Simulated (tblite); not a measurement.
## Geometry relaxation, with input and output: C8H21ClSSi2

The run: geometry relaxation of C8H21ClSSi2. Method and program: GFN2-xTB geometry optimisation, gas phase (tblite 0.8.0).

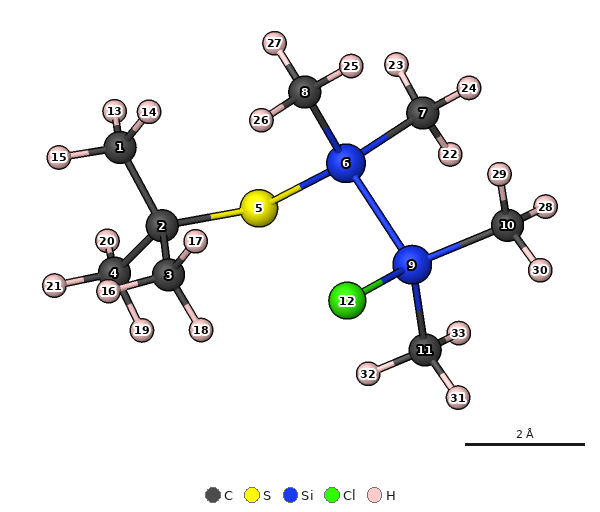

*The starting structure (ball-and-stick view, seen at a tilt; atoms are numbered from 1 in the order of the input).*

Bond lengths as drawn: Cl–Si 2.06 Å, C–C 1.53 to 1.55 Å, C–H 1.08 to 1.11 Å, C–S 1.83 Å, C–Si 1.85 to 1.87 Å, Si–Si 2.35 Å and S–Si 2.15 Å.

## Input
```
{"job": {"xc": "GFN2-xTB", "basis": "xTB", "kind": "relax"}, "charge": 0, "multiplicity": 1}
C     -2.938900     1.209300     0.570600
C     -2.399000    -0.028400    -0.141500
C     -2.027200    -1.122500     0.889400
C     -3.484900    -0.579000    -1.078300
S     -0.986500     0.412000    -1.211300
Si     0.819600     0.847800    -0.138700
C      1.867900     1.896000    -1.285200
C      0.522000     1.761500     1.444800
Si     2.077700    -1.083000     0.302500
C      3.826900    -0.578000     0.608000
C      1.917700    -2.242000    -1.132400
Cl     1.381100    -2.021800     1.995400
H     -3.213000     2.003300    -0.132800
H     -2.239100     1.627700     1.293000
H     -3.863800     0.975800     1.129700
H     -2.935900    -1.461700     1.427800
H     -1.348800    -0.748400     1.656000
H     -1.591300    -2.002300     0.405600
H     -3.146800    -1.481200    -1.595600
H     -3.792900     0.155600    -1.809300
H     -4.383000    -0.861300    -0.498200
H      2.101200     1.360300    -2.205500
H      1.348500     2.822800    -1.537800
H      2.804600     2.169100    -0.806100
H      1.460200     2.049400     1.920200
H     -0.050100     1.154600     2.171100
H     -0.047100     2.681700     1.264300
H      4.263500    -0.092600    -0.274200
H      3.910900     0.124000     1.439700
H      4.454300    -1.446200     0.846800
H      2.528000    -3.140100    -0.971300
H      0.881800    -2.556100    -1.280800
H      2.265300    -1.774400    -2.060500
```

The first line tells a small driver script what to run in tblite; the rest is the geometry in Å.

Run on 1 CPU thread, shared host.

Launched with:
```bash
OMP_NUM_THREADS=1 python <driver script> task.json out
```

## The program's output
```
step      E/eV     max force
  0   -1064.93683    1.729
  1   -1065.08754    0.630
  2   -1065.11748    0.305
  3   -1065.13372    0.274
  4   -1065.15124    0.347
  5   -1065.16507    0.335
  6   -1065.17402    0.163
  7   -1065.17895    0.116
  8   -1065.18271    0.137
  9   -1065.18701    0.169
 10   -1065.19090    0.146
 11   -1065.19352    0.091
 12   -1065.19549    0.099
 13   -1065.19770    0.122
 14   -1065.20047    0.123
 15   -1065.20354    0.126
 16   -1065.20652    0.116
 17   -1065.20933    0.120
 18   -1065.21212    0.121
 19   -1065.21458    0.118
 20   -1065.21645    0.085
 21   -1065.21798    0.099
 22   -1065.21940    0.094
 23   -1065.22060    0.077
 24   -1065.22142    0.058
 25   -1065.22193    0.039
 26   -1065.22193    0.039
 27   -1065.22214    0.036
 28   -1065.22274    0.050
 29   -1065.22292    0.048
 30   -1065.22344    0.043
 31   -1065.22375    0.044
 32   -1065.22415    0.047
 33   -1065.22452    0.053
 34   -1065.22493    0.058
 35   -1065.22529    0.045
 36   -1065.22562    0.039
 37   -1065.22588    0.032
 38   -1065.22607    0.027
 39   -1065.22626    0.031
 40   -1065.22651    0.057
 41   -1065.22683    0.062
 42   -1065.22717    0.049
 43   -1065.22746    0.047
 44   -1065.22774    0.042
 45   -1065.22807    0.065
 46   -1065.22846    0.060
 47   -1065.22886    0.049
 48   -1065.22921    0.061
 49   -1065.22958    0.071
 50   -1065.23002    0.063
 51   -1065.23051    0.056
 52   -1065.23095    0.053
 53   -1065.23131    0.042
 54   -1065.23161    0.052
 55   -1065.23188    0.040
 56   -1065.23212    0.032
 57   -1065.23236    0.030
 58   -1065.23268    0.048
 59   -1065.23307    0.058
 60   -1065.23345    0.058
 61   -1065.23370    0.042
 62   -1065.23384    0.031
 63   -1065.23396    0.027
 64   -1065.23409    0.029
 65   -1065.23423    0.032
 66   -1065.23434    0.026
 67   -1065.23446    0.030
 68   -1065.23459    0.039
 69   -1065.23475    0.041
 70   -1065.23490    0.038
 71   -1065.23503    0.026
 72   -1065.23516    0.033
 73   -1065.23531    0.046
 74   -1065.23548    0.046
 75   -1065.23563    0.032
 76   -1065.23575    0.022
 77   -1065.23585    0.022
 78   -1065.23596    0.031
 79   -1065.23612    0.034
 80   -1065.23630    0.034
 81   -1065.23645    0.021
 82   -1065.23656    0.023
 83   -1065.23666    0.026
 84   -1065.23677    0.030
 85   -1065.23687    0.031
 86   -1065.23698    0.030
 87   -1065.23711    0.030
 88   -1065.23727    0.042
 89   -1065.23745    0.039
 90   -1065.23761    0.027
 91   -1065.23771    0.023
 92   -1065.23779    0.022
 93   -1065.23787    0.023
 94   -1065.23793    0.020
 95   -1065.23799    0.017
 96   -1065.23804    0.013
 97   -1065.23810    0.018
 98   -1065.23817    0.021
 99   -1065.23824    0.022
100   -1065.23831    0.019
101   -1065.23840    0.023
102   -1065.23851    0.028
103   -1065.23866    0.035
104   -1065.23882    0.029
105   -1065.23893    0.018
106   -1065.23900    0.018
107   -1065.23905    0.018
108   -1065.23909    0.016
109   -1065.23913    0.011
110   -1065.23916    0.012
111   -1065.23920    0.015
112   -1065.23925    0.020
113   -1065.23931    0.017
114   -1065.23936    0.012
115   -1065.23939    0.010
116   -1065.23942    0.014
117   -1065.23946    0.015
118   -1065.23949    0.014
119   -1065.23953    0.011
120   -1065.23958    0.013
121   -1065.23963    0.016
122   -1065.23968    0.016
123   -1065.23971    0.010
124   -1065.23972    0.010
125   -1065.23975    0.011
126   -1065.23978    0.020
127   -1065.23983    0.025
128   -1065.23990    0.019
129   -1065.23996    0.016
130   -1065.24002    0.016
131   -1065.24008    0.022
132   -1065.24016    0.026
133   -1065.24022    0.024
134   -1065.24027    0.016
135   -1065.24031    0.014
136   -1065.24035    0.018
137   -1065.24039    0.021
138   -1065.24042    0.018
139   -1065.24044    0.012
140   -1065.24047    0.014
141   -1065.24049    0.011
142   -1065.24051    0.012
143   -1065.24053    0.013
144   -1065.24056    0.012
145   -1065.24058    0.012
146   -1065.24061    0.013
147   -1065.24065    0.013
148   -1065.24068    0.015
149   -1065.24073    0.023
150   -1065.24080    0.023
151   -1065.24086    0.022
152   -1065.24092    0.018
153   -1065.24096    0.013
154   -1065.24100    0.012
155   -1065.24103    0.016
156   -1065.24107    0.021
157   -1065.24110    0.020
158   -1065.24114    0.017
159   -1065.24118    0.016
160   -1065.24121    0.020
161   -1065.24124    0.021
162   -1065.24128    0.017
163   -1065.24132    0.018
164   -1065.24135    0.016
165   -1065.24137    0.011
166   -1065.24139    0.009
167   -1065.24141    0.010
168   -1065.24142    0.012
169   -1065.24144    0.010
170   -1065.24146    0.007
171   -1065.24147    0.007
172   -1065.24148    0.010
173   -1065.24150    0.012
174   -1065.24151    0.010
175   -1065.24153    0.007
176   -1065.24155    0.010
177   -1065.24157    0.010
178   -1065.24159    0.011
179   -1065.24161    0.009
180   -1065.24162    0.006
181   -1065.24163    0.008
182   -1065.24164    0.008
183   -1065.24165    0.005
184   -1065.24165    0.004
```

## Trajectory as extended XYZ (Å, eV, eV/Å), 3 of the 12 frames kept, from step=0 to step=184
```
33
Properties=species:S:1:pos:R:3:forces:R:3 step=0 energy=-1064.93683
C    -2.9389    1.2093    0.5706   -0.5460   0.2960   0.2880
C    -2.3990   -0.0284   -0.1415   -0.6450  -0.5810   0.8400
C    -2.0272   -1.1225    0.8894   -0.4920   0.0510   0.0490
C    -3.4849   -0.5790   -1.0783   -0.3130  -0.4450   0.3840
S    -0.9865    0.4120   -1.2113   -0.0200   0.1320  -0.7600
Si    0.8196    0.8478   -0.1387    0.2470  -1.1750  -0.0800
C     1.8679    1.8960   -1.2852    0.1210   0.4920  -0.4170
C     0.5220    1.7615    1.4448   -0.6010   0.6780   1.2040
Si    2.0777   -1.0830    0.3025   -1.4660   0.6520   0.6440
C     3.8269   -0.5780    0.6080    1.5110   0.1820   0.1120
C     1.9177   -2.2420   -1.1324    0.2000  -0.9510  -0.8820
Cl    1.3811   -2.0218    1.9954    0.0980  -0.0530  -0.0380
H    -3.2130    2.0033   -0.1328    0.2280  -0.2390  -0.0210
H    -2.2391    1.6277    1.2930    0.0810  -0.1330  -0.1550
H    -3.8638    0.9758    1.1297    0.3980  -0.1250  -0.2430
H    -2.9359   -1.4617    1.4278    0.3730   0.2330  -0.4040
H    -1.3488   -0.7484    1.6560    0.0980  -0.0240  -0.2470
H    -1.5913   -2.0023    0.4056   -0.0060   0.3220   0.0650
H    -3.1468   -1.4812   -1.5956    0.0750   0.2560   0.0490
H    -3.7929    0.1556   -1.8093    0.1200   0.1380  -0.1440
H    -4.3830   -0.8613   -0.4982    0.4320   0.1680  -0.1430
H     2.1012    1.3603   -2.2055   -0.0660   0.1970   0.0960
H     1.3485    2.8228   -1.5378    0.1600  -0.1450  -0.1340
H     2.8046    2.1691   -0.8061   -0.0350  -0.0270  -0.0520
H     1.4602    2.0494    1.9202   -0.1570  -0.0690  -0.0270
H    -0.0501    1.1546    2.1711    0.3660   0.3660  -0.3190
H    -0.0471    2.6817    1.2643    0.1280  -0.1590   0.1740
H     4.2635   -0.0926   -0.2742   -0.1070  -0.1690   0.3030
H     3.9109    0.1240    1.4397    0.0240  -0.1320  -0.1200
H     4.4543   -1.4462    0.8468   -0.0620   0.2930  -0.0380
H     2.5280   -3.1401   -0.9713   -0.2380   0.1150  -0.1840
H     0.8818   -2.5561   -1.2808    0.2490   0.0250  -0.0390
H     2.2653   -1.7744   -2.0605   -0.1570  -0.1670   0.2390
33
Properties=species:S:1:pos:R:3:forces:R:3 step=100 energy=-1065.23831
C    -2.9891    1.1350    0.6451   -0.0020   0.0000  -0.0010
C    -2.3956   -0.0141   -0.1575   -0.0070  -0.0020   0.0050
C    -1.8592   -1.1033    0.7563   -0.0010  -0.0010  -0.0010
C    -3.4383   -0.5908   -1.1102    0.0070   0.0050  -0.0060
S    -1.0475    0.6557   -1.2549    0.0050   0.0010   0.0060
Si    0.7797    0.9052   -0.1009   -0.0020   0.0120   0.0010
C     1.8027    1.9693   -1.3072    0.0030   0.0070  -0.0040
C     0.5188    1.9334    1.4916   -0.0020   0.0030   0.0020
Si    1.9586   -1.0744    0.3421    0.0050  -0.0160   0.0050
C     3.8032   -0.6756    0.6288    0.0000  -0.0020  -0.0030
C     1.8191   -2.3640   -1.0583    0.0000  -0.0030  -0.0040
Cl    1.3453   -2.0065    2.0702   -0.0080   0.0000   0.0050
H    -3.3331    1.9209   -0.0233   -0.0010   0.0040   0.0080
H    -2.2532    1.5553    1.3248   -0.0030   0.0000  -0.0040
H    -3.8362    0.7782    1.2295    0.0000   0.0090  -0.0030
H    -2.6884   -1.5733    1.2837    0.0130  -0.0090   0.0000
H    -1.1719   -0.6981    1.4944    0.0030  -0.0110  -0.0040
H    -1.3399   -1.8672    0.1825   -0.0070  -0.0060   0.0100
H    -3.0067   -1.3974   -1.6979   -0.0080  -0.0020   0.0000
H    -3.7898    0.1785   -1.7932   -0.0050  -0.0050  -0.0060
H    -4.2874   -0.9785   -0.5494    0.0160   0.0080  -0.0070
H     1.9206    1.4734   -2.2652   -0.0070  -0.0080   0.0020
H     1.3204    2.9234   -1.4962   -0.0020   0.0050  -0.0040
H     2.7928    2.1703   -0.9112    0.0010  -0.0030   0.0100
H     1.4803    2.2590    1.8782   -0.0040   0.0040  -0.0010
H     0.0378    1.3572    2.2773   -0.0050   0.0070   0.0000
H    -0.0797    2.8226    1.3099    0.0000   0.0030   0.0070
H     4.2453   -0.1978   -0.2395    0.0020  -0.0020   0.0000
H     3.9324   -0.0072    1.4755    0.0030   0.0010  -0.0090
H     4.3748   -1.5760    0.8374    0.0050   0.0040  -0.0040
H     2.3691   -3.2732   -0.8288    0.0020   0.0020   0.0030
H     0.7857   -2.6447   -1.2405   -0.0020   0.0010   0.0020
H     2.2126   -1.9633   -1.9874    0.0010  -0.0060  -0.0040
33
Properties=species:S:1:pos:R:3:forces:R:3 step=184 energy=-1065.24165
C    -2.9654    1.0963    0.6584   -0.0010   0.0000   0.0000
C    -2.3758   -0.0285   -0.1807    0.0000   0.0010  -0.0010
C    -1.8474   -1.1522    0.6960   -0.0020   0.0010   0.0000
C    -3.4185   -0.5652   -1.1566   -0.0010   0.0000  -0.0020
S    -1.0207    0.6686   -1.2522    0.0000   0.0000  -0.0010
Si    0.7875    0.9366   -0.0725    0.0000   0.0010  -0.0030
C     1.8143    2.0113   -1.2661    0.0000   0.0000   0.0000
C     0.4888    1.9623    1.5153    0.0010   0.0000   0.0010
Si    1.9662   -1.0450    0.3736   -0.0010  -0.0010  -0.0030
C     3.8330   -0.6766    0.5271   -0.0010   0.0010  -0.0010
C     1.7354   -2.4007   -0.9511   -0.0010  -0.0010   0.0000
Cl    1.4190   -1.8755    2.1756    0.0030   0.0020   0.0000
H    -3.2799    1.9177    0.0188    0.0010  -0.0010  -0.0010
H    -2.2370    1.4714    1.3714   -0.0020   0.0020   0.0010
H    -3.8326    0.7331    1.2082    0.0000  -0.0020   0.0020
H    -2.6760   -1.6193    1.2267    0.0010   0.0000   0.0010
H    -1.1371   -0.7820    1.4308   -0.0010  -0.0030   0.0010
H    -1.3566   -1.9127    0.0937   -0.0020   0.0020   0.0010
H    -2.9903   -1.3502   -1.7749    0.0030  -0.0010   0.0000
H    -3.7689    0.2298   -1.8100    0.0020   0.0030  -0.0020
H    -4.2683   -0.9717   -0.6112   -0.0010   0.0000   0.0020
H     1.9607    1.5075   -2.2162    0.0000  -0.0020   0.0020
H     1.3175    2.9538   -1.4753    0.0010   0.0000   0.0030
H     2.7918    2.2344   -0.8509   -0.0010  -0.0020   0.0000
H     1.4382    2.3108    1.9115    0.0030   0.0010  -0.0010
H     0.0130    1.3771    2.2974   -0.0010  -0.0020   0.0010
H    -0.1282    2.8372    1.3260    0.0000   0.0010   0.0010
H     4.2312   -0.2721   -0.3979    0.0020   0.0010   0.0010
H     4.0295    0.0459    1.3142   -0.0010   0.0010  -0.0010
H     4.3972   -1.5748    0.7638   -0.0020   0.0000  -0.0010
H     2.2585   -3.3161   -0.6856    0.0020   0.0020  -0.0020
H     0.6881   -2.6523   -1.0901   -0.0010  -0.0010   0.0030
H     2.1158   -2.0670   -1.9117    0.0010  -0.0020   0.0010
```

## Summary

- outcome: converged
- total energy: −1065.2417 eV
- wall time: 6.6 s
- peak memory: 0.21 GiB

Hardware: one thread of Arm Neoverse N1. The machine was shared with other jobs.
